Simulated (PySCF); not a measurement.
**CH9N2 (charge +1): spin–spin coupling calculation**

- system: CH9N2, charge +1
- method: B3LYP/pcJ-1 indirect spin-spin coupling, non-relativistic, gas phase (PySCF 2.14.0)

The geometry comes from this level: PBE0-D3(BJ)/def2-SVPD. Figures and captions count atoms from 1; the log counts them from 0 in places.

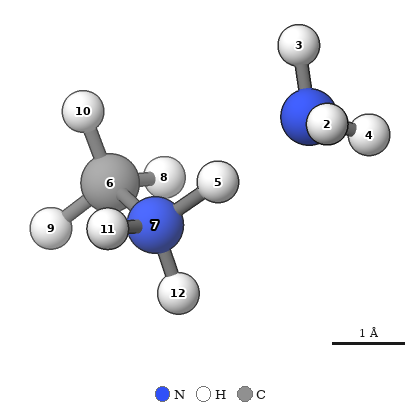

**Figure 1.** The input geometry (ball-and-stick view, seen at a tilt; atoms are numbered from 1 in the order of the input).

**Input**
```
{"job": {"kind": "j", "xc": "B3LYP", "basis": "pcJ-1"}, "charge": 1, "multiplicity": 1, "parts": [{"atoms": "0-4", "charge": 1, "multiplicity": 1}, {"atoms": "5-11", "charge": 0, "multiplicity": 1}]}
N      0.016493    -0.137680     0.174148
H     -0.502065     0.235052     0.969578
H      0.943459     0.285034     0.219837
H      0.149753    -1.130419     0.366227
H     -0.745525     0.123061    -1.220571
C     -0.224042     0.234652    -3.296909
N     -1.225754     0.279650    -2.207102
H      0.307768    -0.721394    -3.247242
H     -0.716746     0.333202    -4.269556
H      0.486629     1.056123    -3.158358
H     -1.717545     1.175933    -2.189131
H     -1.938151    -0.443960    -2.327378
```

The first line tells a small driver script what to run in PySCF; the rest is the geometry in Å.

Run on 1 CPU thread, shared host.

Launch command:
```bash
OMP_NUM_THREADS=1 python <driver script> task.json out
```

**The program's output**
```
coarse grid: 8792 points
cycle   1  E = -152.7927342765  dE =  1.392e-01  |g| = 3.506e-01  |ddm| = 2.145e+00
cycle   2  E = -152.7792821674  dE =  1.345e-02  |g| = 4.385e-01  |ddm| = 5.366e-01
cycle   3  E = -152.8183855510  dE = -3.910e-02  |g| = 5.005e-02  |ddm| = 3.001e-01
cycle   4  E = -152.8187842036  dE = -3.987e-04  |g| = 2.012e-02  |ddm| = 3.748e-02
cycle   5  E = -152.8188663867  dE = -8.218e-05  |g| = 4.516e-03  |ddm| = 1.352e-02
cycle   6  E = -152.8188705860  dE = -4.199e-06  |g| = 9.662e-04  |ddm| = 3.099e-03
final grid: 81544 points
cycle   7  E = -152.8344251706  dE = -5.433e-05  |g| = 7.549e-03  |ddm| = 1.306e-02
cycle   8  E = -152.8344172070  dE =  7.964e-06  |g| = 9.997e-03  |ddm| = 9.784e-03
cycle   9  E = -152.8344370224  dE = -1.982e-05  |g| = 4.604e-04  |ddm| = 5.440e-03
cycle  10  E = -152.8344370419  dE = -1.947e-08  |g| = 3.565e-04  |ddm| = 4.908e-04
cycle  11  E = -152.8344370687  dE = -2.682e-08  |g| = 4.721e-05  |ddm| = 2.285e-04
cycle  12  E = -152.8344370690  dE = -3.458e-10  |g| = 1.884e-05  |ddm| = 3.270e-05
converged SCF energy = -152.8344370690

Indirect spin-spin couplings (Hz)
  i      j    bonds     total        FC       PSO       DSO        SD
  0 N    1 H    1    -67.153   -64.251    -2.682    -0.102    -0.118
  0 N    2 H    1    -67.160   -64.247    -2.689    -0.105    -0.120
  0 N    3 H    1    -66.929   -64.010    -2.696    -0.104    -0.119
  0 N    4 H   99     -0.267    -0.162     0.597    -0.380    -0.322
  0 N    5 C   99      0.361     0.371    -0.018     0.004     0.004
  0 N    6 N   99     11.937    11.896    -0.093     0.005     0.129
  0 N    8 H   99     -0.364    -0.368    -0.099     0.109    -0.007
  0 N   10 H   99      0.976     0.991    -0.041     0.062    -0.036
  0 N   11 H   99      1.034     1.043    -0.037     0.057    -0.030
  1 H    2 H    2    -13.842   -14.009     5.005    -4.838         -
  1 H    3 H    2    -13.845   -14.013     5.009    -4.840         -
  1 H    4 H   99     -0.368    -0.331     0.544    -0.581         -
  1 H    5 C   99      0.181     0.196     0.291    -0.304    -0.002
  1 H    6 N   99      0.851     0.873    -0.044     0.070    -0.048
  1 H    8 H   99     -0.160    -0.070     1.225    -1.315         -
  2 H    3 H    2    -13.752   -13.925     5.003    -4.830         -
  2 H    4 H   99     -0.343    -0.294     0.640    -0.689         -
  2 H    6 N   99      0.641     0.643    -0.035     0.072    -0.040
  3 H    4 H   99     -0.370    -0.322     0.565    -0.612         -
  3 H    6 N   99      0.768     0.781    -0.040     0.067    -0.040
  4 H    5 C    2     -2.538    -2.611     0.440    -0.315    -0.052
  4 H    6 N    1    -63.612   -62.767    -0.463    -0.296    -0.087
  4 H    7 H    3      3.245     3.367     0.196    -0.319         -
  4 H    8 H    3     13.587    13.606     3.146    -3.165         -
  4 H    9 H    3      2.294     2.427     0.401    -0.534         -
  4 H   10 H    2    -11.231   -11.212     3.395    -3.415         -
  4 H   11 H    2    -11.651   -11.630     3.319    -3.339         -
  5 C    6 N    1     -5.460    -3.800    -0.623    -0.057    -0.981
  5 C    7 H    1    151.798   150.572     0.483     0.537     0.205
  5 C    8 H    1    154.867   153.670     0.456     0.519     0.223
  5 C    9 H    1    151.937   150.713     0.483     0.535     0.206
  5 C   10 H    2     -2.754    -2.926     0.683    -0.527     0.016
  5 C   11 H    2     -2.786    -2.959     0.682    -0.524     0.015
  6 N    7 H    2     -0.650    -0.540    -0.245     0.117     0.018
  6 N    8 H    2      0.670     0.723    -0.224     0.139     0.031
  6 N    9 H    2     -0.536    -0.424    -0.247     0.118     0.018
  6 N   10 H    1    -75.625   -73.443    -1.957    -0.214    -0.011
  6 N   11 H    1    -75.224   -73.037    -1.965    -0.214    -0.008
  7 H   10 H    3     17.320    17.422     3.704    -3.806         -
  7 H   11 H    3      2.524     2.720     0.915    -1.110         -
  8 H   10 H    3      2.489     2.716     0.946    -1.173         -
  8 H   11 H    3      3.669     3.882     0.772    -0.986         -
  9 H   10 H    3      3.647     3.832     0.753    -0.937         -
  9 H   11 H    3     17.325    17.426     3.705    -3.807         -
 10 H   11 H    2    -14.456   -14.524     4.568    -4.501         -

== part 1 alone, relaxed ==
coarse grid: 3544 points
cycle   1  E = -56.9001014475  dE =  2.238e-01  |g| = 1.182e-01  |ddm| = 1.238e+00
cycle   2  E = -56.9042504042  dE = -4.149e-03  |g| = 1.734e-02  |ddm| = 1.581e-01
cycle   3  E = -56.9042529068  dE = -2.503e-06  |g| = 1.368e-02  |ddm| = 1.025e-02
cycle   4  E = -56.9042856321  dE = -3.273e-05  |g| = 2.747e-03  |ddm| = 6.587e-03
cycle   5  E = -56.9042870888  dE = -1.457e-06  |g| = 9.146e-05  |ddm| = 1.196e-03
final grid: 32480 points
cycle   6  E = -56.9060991687  dE = -1.517e-05  |g| = 5.949e-03  |ddm| = 6.968e-03
cycle   7  E = -56.9060947528  dE =  4.416e-06  |g| = 7.820e-03  |ddm| = 5.618e-03
cycle   8  E = -56.9061060469  dE = -1.129e-05  |g| = 1.072e-04  |ddm| = 3.084e-03
cycle   9  E = -56.9061060490  dE = -2.098e-09  |g| = 3.444e-06  |ddm| = 4.377e-05
cycle  10  E = -56.9061060490  dE = -2.018e-12  |g| = 1.085e-06  |ddm| = 2.862e-06
converged SCF energy = -56.9061060490

Indirect spin-spin couplings (Hz)
  i      j    bonds     total        FC       PSO       DSO        SD
  0 N    1 H    1    -81.121   -79.378    -1.684    -0.058    -0.002
  0 N    2 H    1    -81.116   -79.373    -1.684    -0.058    -0.001
  0 N    3 H    1    -81.099   -79.356    -1.684    -0.058    -0.002
  0 N    4 H    1    -81.117   -79.374    -1.684    -0.058    -0.001
  1 H    2 H    2    -13.340   -13.551     5.276    -5.531     0.465
  1 H    3 H    2    -13.337   -13.547     5.277    -5.531     0.465
  1 H    4 H    2    -13.338   -13.549     5.277    -5.531     0.465
  2 H    3 H    2    -13.338   -13.549     5.277    -5.531     0.465
  2 H    4 H    2    -13.341   -13.552     5.276    -5.531     0.465
  3 H    4 H    2    -13.338   -13.549     5.277    -5.531     0.465

== part 2 alone, relaxed ==
coarse grid: 5248 points
cycle   1  E = -95.8213300229  dE = -2.490e-02  |g| = 3.816e-01  |ddm| = 1.742e+00
cycle   2  E = -95.7994279046  dE =  2.190e-02  |g| = 5.060e-01  |ddm| = 6.491e-01
cycle   3  E = -95.8546643859  dE = -5.524e-02  |g| = 3.438e-02  |ddm| = 3.567e-01
cycle   4  E = -95.8548308923  dE = -1.665e-04  |g| = 1.594e-02  |ddm| = 2.703e-02
cycle   5  E = -95.8548808988  dE = -5.001e-05  |g| = 4.292e-03  |ddm| = 1.072e-02
cycle   6  E = -95.8548848627  dE = -3.964e-06  |g| = 2.238e-04  |ddm| = 2.534e-03
final grid: 49064 points
cycle   7  E = -95.8678382705  dE = -3.231e-05  |g| = 4.558e-03  |ddm| = 9.549e-03
cycle   8  E = -95.8678352995  dE =  2.971e-06  |g| = 5.884e-03  |ddm| = 6.701e-03
cycle   9  E = -95.8678430579  dE = -7.758e-06  |g| = 3.231e-04  |ddm| = 3.843e-03
cycle  10  E = -95.8678430648  dE = -6.809e-09  |g| = 2.602e-04  |ddm| = 3.032e-04
cycle  11  E = -95.8678430783  dE = -1.358e-08  |g| = 1.820e-05  |ddm| = 1.419e-04
cycle  12  E = -95.8678430784  dE = -6.511e-11  |g| = 2.139e-06  |ddm| = 1.482e-05
converged SCF energy = -95.8678430784

Indirect spin-spin couplings (Hz)
  i      j    bonds     total        FC       PSO       DSO        SD
  0 C    1 N    1     -5.165    -4.284    -0.129    -0.048    -0.704
  0 C    2 H    1    139.494   137.954     0.840     0.557     0.143
  0 C    3 H    1    133.367   131.772     0.904     0.564     0.127
  0 C    4 H    1    139.487   137.946     0.840     0.557     0.143
  0 C    5 H    2     -2.023    -2.120     0.623    -0.590     0.065
  0 C    6 H    2     -2.023    -2.120     0.623    -0.590     0.065
  1 N    2 H    2     -3.069    -2.940    -0.276     0.145     0.003
  1 N    3 H    2      0.287     0.339    -0.278     0.200     0.025
  1 N    4 H    2     -3.062    -2.934    -0.276     0.145     0.003
  1 N    5 H    1    -67.399   -63.984    -2.980    -0.203    -0.232
  1 N    6 H    1    -67.397   -63.981    -2.980    -0.203    -0.232
  2 H    5 H    3     18.781    18.959     3.806    -3.965    -0.019
  2 H    6 H    3      3.142     3.239     1.014    -1.193     0.081
  3 H    5 H    3      2.120     2.311     1.121    -1.376     0.064
  3 H    6 H    3      2.127     2.318     1.120    -1.375     0.064
  4 H    5 H    3      3.150     3.247     1.013    -1.192     0.082
  4 H    6 H    3     18.780    18.957     3.806    -3.965    -0.019
  5 H    6 H    2     -8.555    -9.757     5.436    -4.725     0.490
```

**Key numbers**

- outcome: converged
- total energy: −152.834437 hartree
- HOMO: −13.37 eV
- LUMO: −4.41 eV
- wall time: 19 s
- peak memory: 0.75 GiB

Hardware used: one thread of Arm Neoverse V1. The machine was shared with other jobs.
